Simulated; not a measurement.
**WS₂: a failed or faulty run and its cure**

System: WS₂ (slab, 12 atoms in the cell).
Method of the first run: DFT, PBE, dispersion d3bj, plane waves, PAW, PAW set soft_1.

Text and figures count atoms from 1; the logs count them from 0 in places.

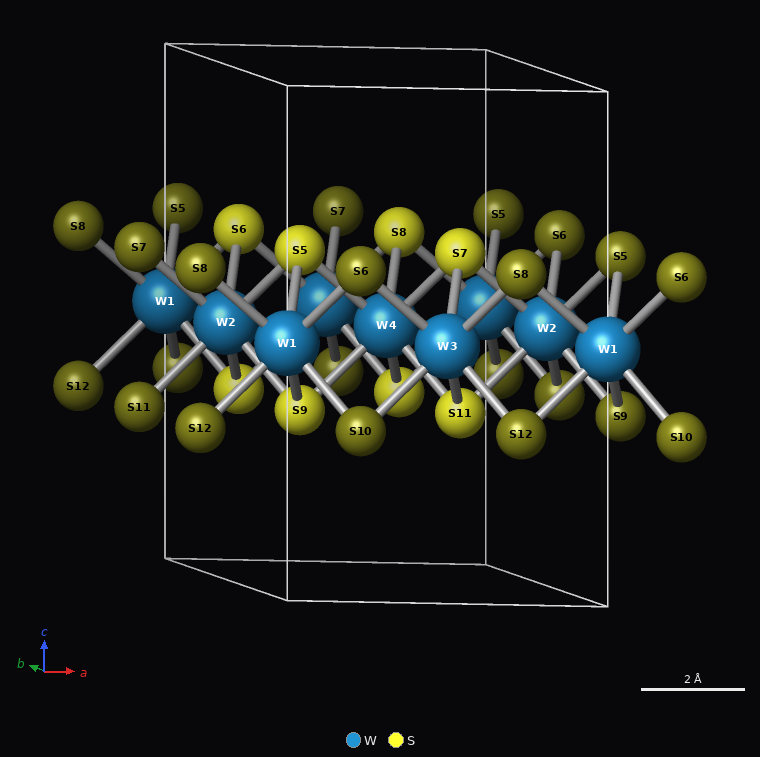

The structure (ball-and-stick view of the cell of the calculation, with the vacuum cut short, seen slightly off an axis; neighbours outside the cell are drawn fainter; atoms are numbered from 1 in the order of the input). An atom can appear more than once, as a periodic image. Near neighbours in the periodic cell (some may lie outside the picture): W has 6 S at 2.41 Å; S has 3 W at 2.41 Å.

## The input, the first run
```yaml
crystal:
  lattice:
    - [6.3191978095, 0.0, 0.0]
    - [-3.1595989048, 5.4725858346, 0.0]
    - [0.0, 0.0, 20.1518824825]
  atoms:
    - { symbol: W, position: [0.0, 0.0, 0.2766957998] }
    - { symbol: W, position: [0.0, 0.5, 0.2766957998] }
    - { symbol: W, position: [0.5, 0.0, 0.2766957998] }
    - { symbol: W, position: [0.5, 0.5, 0.2766957998] }
    - { symbol: S, position: [0.1666666667, 0.3333333333, 0.3548989772] }
    - { symbol: S, position: [0.1666666667, 0.8333333333, 0.3548989772] }
    - { symbol: S, position: [0.6666666667, 0.3333333333, 0.3548989772] }
    - { symbol: S, position: [0.6666666667, 0.8333333333, 0.3548989772] }
    - { symbol: S, position: [0.1666666667, 0.3333333333, 0.1984926224] }
    - { symbol: S, position: [0.1666666667, 0.8333333333, 0.1984926224] }
    - { symbol: S, position: [0.6666666667, 0.3333333333, 0.1984926224] }
    - { symbol: S, position: [0.6666666667, 0.8333333333, 0.1984926224] }
basis:
  ecutwfc: 420
  ecutrho_ratio: 0
kpoints:
  mp_grid: { grid: [6, 6, 1] }
hamiltonian:
  xc: pbe
  pseudopotentials: { kind: paw, paw: { folder: soft_1 } }
  dispersion: d3bj
scf:
  occupations: { method: gaussian, width: 0.05 }
  max_iter: 75
output:
  forces: true
  eigenvalues: true
efield:
  axis: 3
  dipole_correction: true
  ramp_width: 0.04
```

Command:
```bash
dft run input.yaml --threads 2 --pin off --max-ram 6144MiB --backend cpu --events-out ev --progress --plain --runs-dir out
```

Hardware: 2 threads of Intel Xeon (Granite Rapids), 32 GiB of memory available, shared host.

## Output (the first run)
```
Error: invalid value for `basis.ecutrho_ratio`: must be in [1, 1024]; got 0
```

Diagnose this run and give a change of the input that cures it.

Answer. The input was spoiled on purpose: a density cutoff under the waves' (`basis.ecutrho_ratio`). The density grid cannot represent the products of the waves. The program refused the input: “invalid value for `basis.ecutrho_ratio`: must be in [1, 1024]; got 0”

A run of the same system that converges differs from this input as follows (lines with − go, lines with + come):
```diff
-  ecutrho_ratio: 0
-  max_iter: 75
```

## Output, shortened to warnings, some set-up lines, iterations and results (the second run)
```
Basis set: ecut = 420 eV, 13651 PW (Γ), exchange–correlation on 90×90×270 points (8 copies of the dense FFT grid, shifted against one another)
Symmetry: 24 space group operations
k-points: 7 of 36 (time reversal used)
Initial density: superposition of atomic densities (neutral atoms: chi_scale 0, normalization atom)
[...]
SCF iter   1: F=—  HF=-48775.510279 eV  |F-HF|=—  |Δ(HF+E_count)|=         —  Δρ=2.62e-2  dr2=5.50e0  ethr=3.10e-3  p=-0.000 e·Å  D=-2.72e-7 V/Å  ΔV_dip=0.00 eV  …
SCF iter   2: F=—  HF=-48774.078761 eV  |F-HF|=—  |Δ(HF+E_count)|=    1.43e0  Δρ=1.10e-2  dr2=1.38e0  ethr=3.10e-3  p=-0.000 e·Å  D=-5.52e-5 V/Å  ΔV_dip=0.00 eV  …
SCF iter   3: F=—  HF=-48773.903586 eV  |F-HF|=—  |Δ(HF+E_count)|=   1.75e-1  Δρ=7.10e-3  dr2=4.91e-1  ethr=1.32e-3  p=0.000 e·Å  D=6.67e-5 V/Å  ΔV_dip=-0.00 eV  …
SCF iter   4: F=—  HF=-48773.828082 eV  |F-HF|=—  |Δ(HF+E_count)|=   7.55e-2  Δρ=1.91e-3  dr2=2.24e-2  ethr=4.72e-4  p=-0.000 e·Å  D=-6.21e-5 V/Å  ΔV_dip=0.00 eV  …
SCF iter   5: F=—  HF=-48773.827358 eV  |F-HF|=—  |Δ(HF+E_count)|=   7.24e-4  Δρ=2.70e-4  dr2=6.15e-4  ethr=2.16e-5  p=0.001 e·Å  D=1.87e-4 V/Å  ΔV_dip=-0.00 eV  …
SCF iter   6: F=—  HF=-48773.827751 eV  |F-HF|=—  |Δ(HF+E_count)|=   3.93e-4  Δρ=1.40e-4  dr2=1.03e-3  ethr=5.91e-7  p=-0.004 e·Å  D=-9.44e-4 V/Å  ΔV_dip=0.02 eV  …
SCF iter   7: F=—  HF=-48773.827642 eV  |F-HF|=—  |Δ(HF+E_count)|=   1.08e-4  Δρ=6.78e-5  dr2=1.42e-4  ethr=5.91e-7  p=0.001 e·Å  D=3.23e-4 V/Å  ΔV_dip=-0.01 eV  …
SCF iter   8: F=—  HF=-48773.827620 eV  |F-HF|=—  |Δ(HF+E_count)|=   2.18e-5  Δρ=1.68e-5  dr2=6.02e-6  ethr=1.37e-7  p=0.000 e·Å  D=5.46e-5 V/Å  ΔV_dip=-0.00 eV  …
SCF iter   9: F=—  HF=-48773.827643 eV  |F-HF|=—  |Δ(HF+E_count)|=   2.28e-5  Δρ=2.42e-6  dr2=9.16e-8  ethr=9.62e-11  p=-0.000 e·Å  D=-1.15e-6 V/Å  ΔV_dip=0.00 eV  …
SCF iter  10: F=-48773.827643 eV  HF=-48773.827643 eV  |F-HF|=1.66e-9  |Δ(HF+E_count)|=   1.18e-8  Δρ=5.37e-7  dr2=4.48e-9  ethr=8.80e-11  p=-0.000 e·Å  D=-2.02e-6 V/Å  …
SCF 1 converged in 10 iterations: F = -48773.827643 eV  dr2 = 4.48e-9
SCF converged after 10 iterations
Free energy (F): -48773.827643 eV
Harris-Foulkes:  -48773.827643 eV  (|F-HF|=1.66e-9)
Internal energy: -48773.827643 eV  (E = F + TS)
E sigma→0 (E₀):  -48773.827643 eV
Fermi energy:    0.384198 eV
Dipole field:    D = 0.000004 V/Å  (p = 0.000014 e·Å, saw-weighted, corrected)
Work function:   Φ+ = 4.7256 eV   Φ− = 4.7256 eV
Levels:          The Fermi level and band energies are counted from a zero that moves with the ramp; work functions are not
--- Per-component energies (eV) ---
  E_band       = -1956.968180
  E_kinetic    = 2536.706118
  E_local      = -64240.353534  (includes V_loc(G=0)·N_el)
  E_nonlocal   = 175.157047
  E_hartree    = 30942.904823
  E_xc         = -1783.534356
  E_vxc        = -1589.304443  (∫ρ·V_xc dr)
  E_paw        = -39178.753960  (= ΣΔE_a)
  E_vpaw       = -724.990625  (= ΣTr[D̂ρ^β])
  E_aug_tail   = 0.000618  (compensation charges beyond the density's cutoff)
  E_efield     = 0.000000  (sawtooth field / dipole correction)
  E_vefield    = 0.000000  (∫n·V_field dr)
  E_ewald      = 22777.769321
  E_disp       = -3.723720  (pairwise vdW)
  E_smearing   = -0.000000  (= −TS)
  E_closure    = 0.000000  (closes the sum)
  Σ components = -48773.827643   (vs F -48773.827643, Δ=0.00e0)
--- Forces (eV/Å), atoms counted from 1 ---
  atom   1  W     -0.00000000    -0.00000000    -0.00000286
  atom   2  W     -0.00000000    -0.00000000    -0.00000286
  atom   3  W     -0.00000000    -0.00000000    -0.00000286
  atom   4  W     -0.00000000    -0.00000000    -0.00000286
  atom   5  S      0.00000000     0.00000000     0.00220136
  atom   6  S      0.00000000     0.00000000     0.00220136
  atom   7  S      0.00000000     0.00000000     0.00220136
  atom   8  S      0.00000000     0.00000000     0.00220136
  atom   9  S      0.00000000     0.00000000    -0.00219642
  atom  10  S      0.00000000     0.00000000    -0.00219642
  atom  11  S      0.00000000     0.00000000    -0.00219642
  atom  12  S      0.00000000     0.00000000    -0.00219642
  max |Σ_I F_I| component: 8.29e-6 eV/Å
```

## The two runs side by side

```csv
quantity,the first run,the second run
outcome,refused,converged
free energy per atom (eV),–,−4064.4856
gap on the mesh (eV),–,1.92
work function (eV),–,4.73
largest force (eV/Å),–,0.002
SCF iterations,–,10
irreducible k-points,–,7
plane waves at Γ,–,13651
```

Notes on the second run: Spin–orbit coupling is left out, which matters for W.
